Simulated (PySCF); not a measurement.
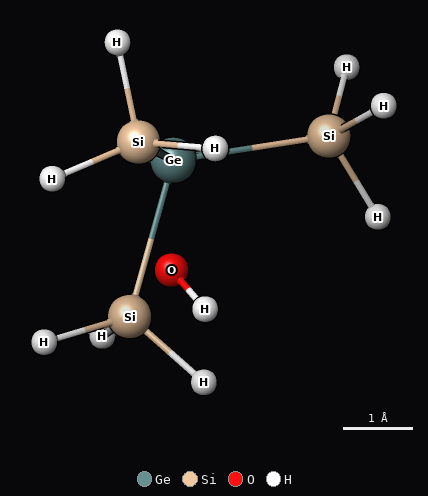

The structure as given in the input (ball-and-stick view, seen at a tilt). Sticks mark near contacts. Bond lengths as drawn: Ge–Si 2.36 to 2.38 Å, H–O 0.96 Å and H–Si 1.45 to 1.51 Å.

## Core-level calculation, with input and output: GeSi3H10O

System: GeSi3H10O.
Method: delta-SCF UKS SCAN, pcX-2 on the ionised atom, pcseg-1 elsewhere, spin-free X2C (PySCF 2.14.0).

Input
```
{"job": {"kind": "xps", "holes": 3}, "charge": 0, "multiplicity": 1}
Ge    -1.120299     0.164343    -0.099049
Si    -0.241853    -1.920921     0.642765
Si    -0.649370     0.634073    -2.364855
Si     0.189928     1.446591     1.420112
O      0.980932    -0.337028     0.894639
H     -1.305957    -2.943351     0.342817
H     -0.139102    -2.149038     2.075870
H      0.823553    -2.486935    -0.176746
H      0.306872     1.727902    -2.568441
H     -0.062514    -0.479308    -3.118786
H     -1.806104     1.027421    -3.170947
H      1.410449     2.030434     0.876000
H     -0.574081     2.723075     1.648078
H      0.256876     0.998337     2.802408
H      1.930669    -0.435596     0.796137
```

The first line tells a small driver script what to run in PySCF; the rest is the geometry in Å.

Launched with:
```bash
OMP_NUM_THREADS=1 python <driver script> task.json out
```

Output
```
ground state, core basis on atom 1 (Si), 187 functions
  cycle   1  E = -3045.20278909  |g| = 6.89e-01
  cycle   2  E = -3043.43272838  |g| = 2.40e+00
  cycle   3  E = -3045.30145462  |g| = 2.29e-01
  cycle   4  E = -3045.31647738  |g| = 1.10e-01
  cycle   5  E = -3045.31990505  |g| = 4.05e-02
  cycle   6  E = -3045.32050730  |g| = 5.51e-03
  cycle   7  E = -3045.32051445  |g| = 2.00e-03
  cycle   8  E = -3045.32051932  |g| = 5.31e-04
  cycle   9  E = -3045.32051824  |g| = 1.81e-04
  E(ground) = -3045.50942301 Eh
hole in Si 2p of atom 1
  cycle   1  E = -3041.05013546  |g| = 1.24e+00
  cycle   2  E = -3040.36521824  |g| = 1.39e+00
  cycle   3  E = -3041.22344174  |g| = 4.47e-01
  cycle   4  E = -3041.38650030  |g| = 1.36e-01
  cycle   5  E = -3041.39748785  |g| = 7.14e-02
  cycle   6  E = -3041.39950785  |g| = 3.92e-02
  cycle   7  E = -3041.40009617  |g| = 1.40e-02
  cycle   8  E = -3041.40022243  |g| = 3.63e-03
  cycle   9  E = -3041.40023741  |g| = 9.86e-04
  cycle  10  E = -3041.40023957  |g| = 7.20e-04
  cycle  11  E = -3041.40024297  |g| = 5.38e-04
  cycle  12  E = -3041.40024561  |g| = 3.23e-04
  E(ion) = -3041.59963295 Eh   <S^2> = 0.7618   hole on atom = 1.002   binding energy = 106.391 eV
  2p3/2 = 106.132 eV   2p1/2 = 106.758 eV
ground state, core basis on atom 2 (Si), 187 functions
  cycle   1  E = -3045.31806449  |g| = 2.87e-01
  cycle   2  E = -3045.31798252  |g| = 4.16e-02
  cycle   3  E = -3045.31697073  |g| = 7.02e-02
  cycle   4  E = -3045.31816598  |g| = 2.53e-02
  cycle   5  E = -3045.31830184  |g| = 4.64e-03
  cycle   6  E = -3045.31831215  |g| = 5.43e-04
  cycle   7  E = -3045.31831151  |g| = 1.26e-04
  E(ground) = -3045.50635384 Eh
hole in Si 2p of atom 2
  cycle   1  E = -3041.03525546  |g| = 1.23e+00
  cycle   2  E = -3037.71042830  |g| = 2.10e+00
  cycle   3  E = -3040.85390252  |g| = 7.58e-01
  cycle   4  E = -3041.23335655  |g| = 5.46e-01
  cycle   5  E = -3041.32338318  |g| = 3.28e-01
  cycle   6  E = -3041.37651030  |g| = 4.23e-02
  cycle   7  E = -3041.37767230  |g| = 1.79e-02
  cycle   8  E = -3041.37788782  |g| = 5.29e-03
  cycle   9  E = -3041.37791202  |g| = 1.48e-03
  cycle  10  E = -3041.37791067  |g| = 4.24e-04
  E(ion) = -3041.57738807 Eh   <S^2> = 0.7524   hole on atom = 1.002   binding energy = 106.913 eV
  2p3/2 = 106.710 eV   2p1/2 = 107.333 eV
ground state, core basis on atom 3 (Si), 187 functions
  cycle   1  E = -3045.32062070  |g| = 2.89e-01
  cycle   2  E = -3045.32065547  |g| = 4.52e-02
  cycle   3  E = -3045.32048461  |g| = 4.18e-02
  cycle   4  E = -3045.32082264  |g| = 2.08e-02
  cycle   5  E = -3045.32092942  |g| = 5.34e-03
  cycle   6  E = -3045.32094050  |g| = 6.86e-04
  cycle   7  E = -3045.32094159  |g| = 1.24e-04
  E(ground) = -3045.50928014 Eh
hole in Si 2p of atom 3
  cycle   1  E = -3041.05073254  |g| = 1.24e+00
  cycle   2  E = -3040.35424169  |g| = 1.39e+00
  cycle   3  E = -3041.22232499  |g| = 4.49e-01
  cycle   4  E = -3041.38696990  |g| = 1.35e-01
  cycle   5  E = -3041.39795153  |g| = 6.84e-02
  cycle   6  E = -3041.39990442  |g| = 3.71e-02
  cycle   7  E = -3041.40040002  |g| = 1.46e-02
  cycle   8  E = -3041.40052943  |g| = 3.68e-03
  cycle   9  E = -3041.40054167  |g| = 7.03e-04
  cycle  10  E = -3041.40054502  |g| = 4.73e-04
  E(ion) = -3041.60005821 Eh   <S^2> = 0.7568   hole on atom = 1.002   binding energy = 106.375 eV
  2p3/2 = 106.119 eV   2p1/2 = 106.744 eV
```

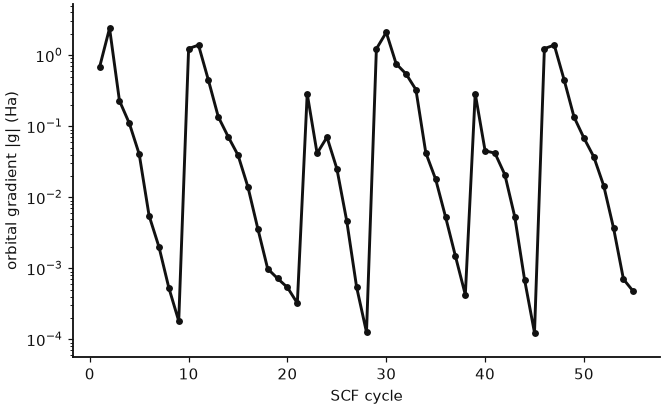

Convergence of the self-consistent field: orbital gradient |g| against the SCF cycle. All cycles printed in the log are drawn one after another.

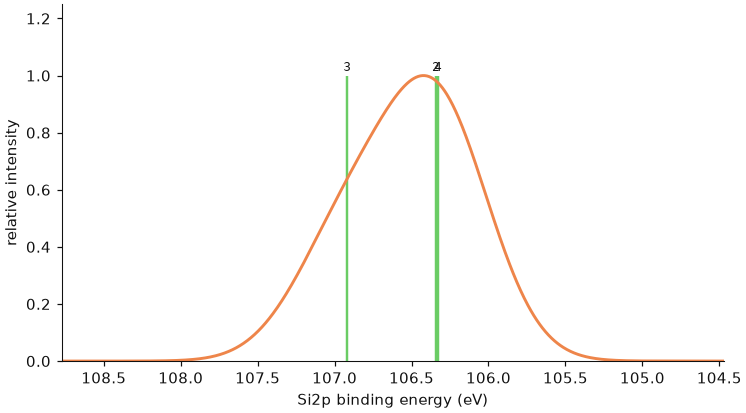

Si2p binding energies by ΔSCF of the atoms computed, labelled by atom number, with a Gaussian envelope of 0.8 eV full width. They run from 106.33 eV (atom 4) to 106.92 eV (atom 3).

Key numbers

| quantity | value |
| --- | --- |
| outcome | converged |
| hardware | 1 CPU thread, shared host |
| wall time | 73 s |
| peak memory | 0.57 GiB |

Hardware: one thread of Arm Neoverse N1. The machine was shared with other jobs.
